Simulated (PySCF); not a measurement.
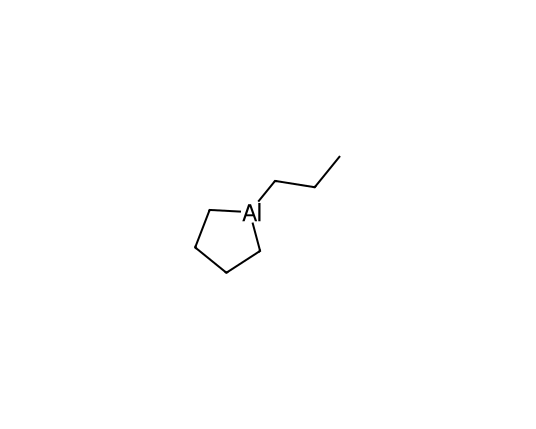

2D structure.

Transcribe the drawing into SMILES.

CC[CH2][Al]1[CH2]CC[CH2]1

Give the formula, hydrogens included.

C7H15Al.

An optimisation with PBE0-D3(BJ)/def2-SVP gave a structure of which point group?

C1. Other conformers may differ.

More results for the same structure follow; atom numbers are the same in all pictures, views and colours differ. The geometry was computed by an optimisation with PBE0-D3(BJ)/def2-SVP. No frequency run is at hand to confirm it as a minimum.

### Excitation

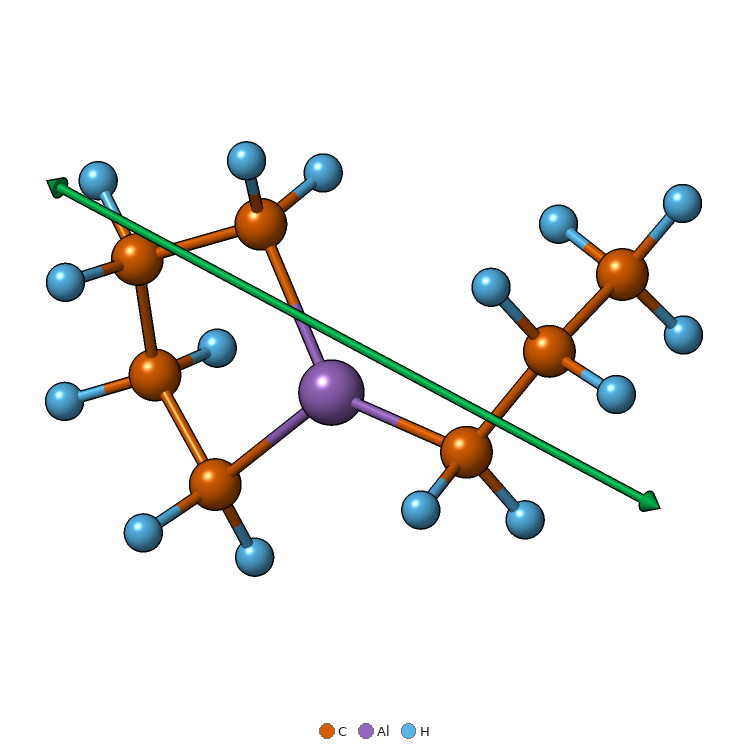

The double arrow shows the direction of the transition dipole to excited singlet state 4 (its length means nothing). No frequency run is at hand to confirm it as a minimum. Level of theory: TDDFT CAM-B3LYP/def2-SVPD, vertical, gas phase, core orbitals frozen in the response (PySCF 2.14.0).

Give its energy, strength and character.

6.28 eV (197 nm), oscillator strength 0.084, mainly HOMO−1 → LUMO+1 (weight 0.74); transition dipole 1.87 D.

### Polarisability

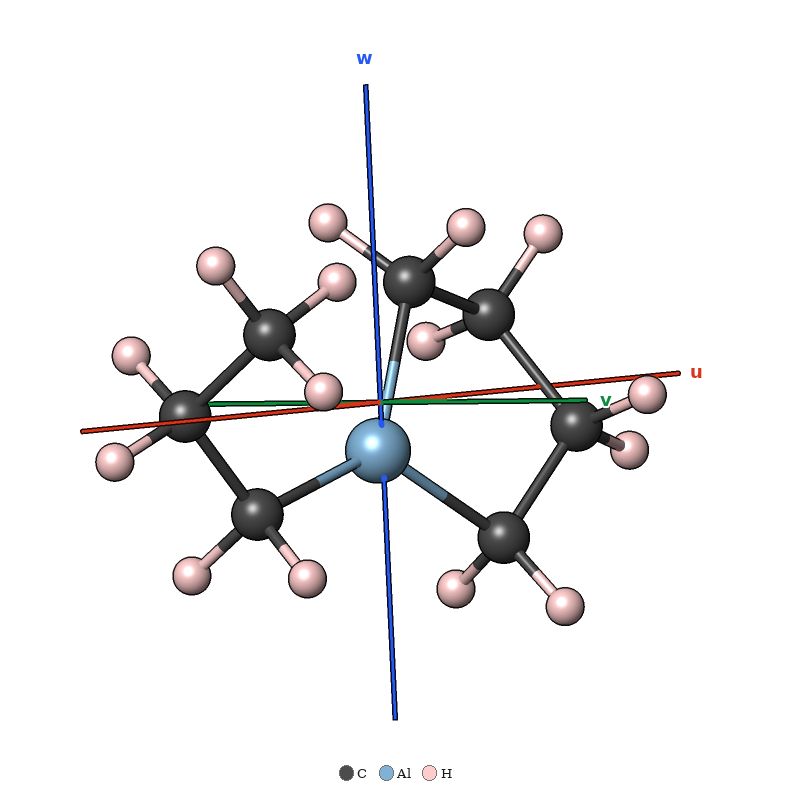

The lines u, v and w are the principal axes of the static dipole polarisability. No frequency run is at hand to confirm it as a minimum. Level of theory: CAM-B3LYP/def2-SVPD (PySCF 2.14.0).

Along which axis is the molecule most polarisable, and along which least?

Most along u, least along v.

Give the three principal values.

u 128.2, v 91.4, w 104.5 bohr³; mean 108.0, anisotropy 32.3 bohr³.

### NMR shielding

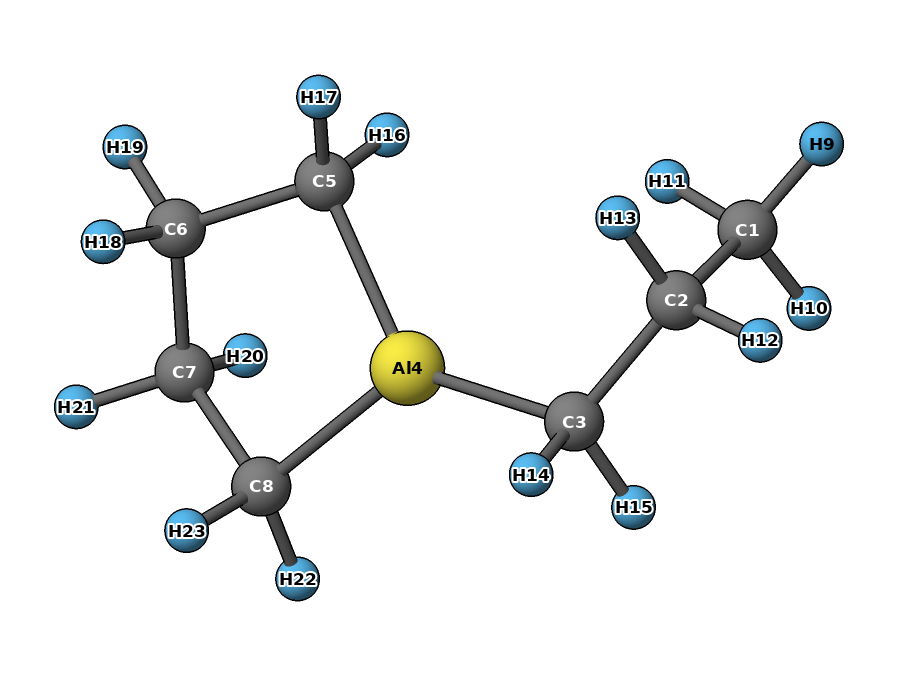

The questions are on isotropic NMR shieldings of the C atoms. No frequency run is at hand to confirm it as a minimum. Properties computed with GIAO B3LYP/pcSseg-1 NMR shielding, non-relativistic, gas phase (PySCF 2.14.0).

Which C atom is the most shielded (lowest chemical shift)?

C8 (168.1 ppm).

Which C atom is the least shielded (highest chemical shift)?

C6, C7 (147.4 ppm).

How wide is the range of C shifts?

20.7 ppm.

List the isotropic NMR shieldings of the C atoms.

```csv
atom,σ (ppm)
C1,157.7
C2,156.3
C3,160.7
C5,167.8
C6,147.4
C7,147.4
C8,168.1
```

### Quadrupole coupling

No frequency run is at hand to confirm it as a minimum. Electric field gradients from the ground-state density, PBE0/pcSseg-1 (PySCF 2.14.0), non-relativistic apart from any core potentials.

Give the largest field-gradient component, the quadrupole coupling constant and the asymmetry for 27Al at Al4 (Q = 146.6 mb).

```csv
atom,V_zz (a.u.),e²qQ/h (MHz),η
Al4,1.477,50.9,0.26
```

Wall time of the runs with 23 atoms in the input: B3LYP/pcSseg-1 NMR shielding, 37 s; PBE0/pcSseg-1 NMR shielding, 39 s; PBE0-D3(BJ)/def2-SVP geometry optimisation, 4.6 min; TDDFT CAM-B3LYP/def2-SVPD, 5.2 min. They ran on one thread of Arm Neoverse V1. This isn't a like-for-like benchmark. The hosts were shared with other jobs, which can slow a run.
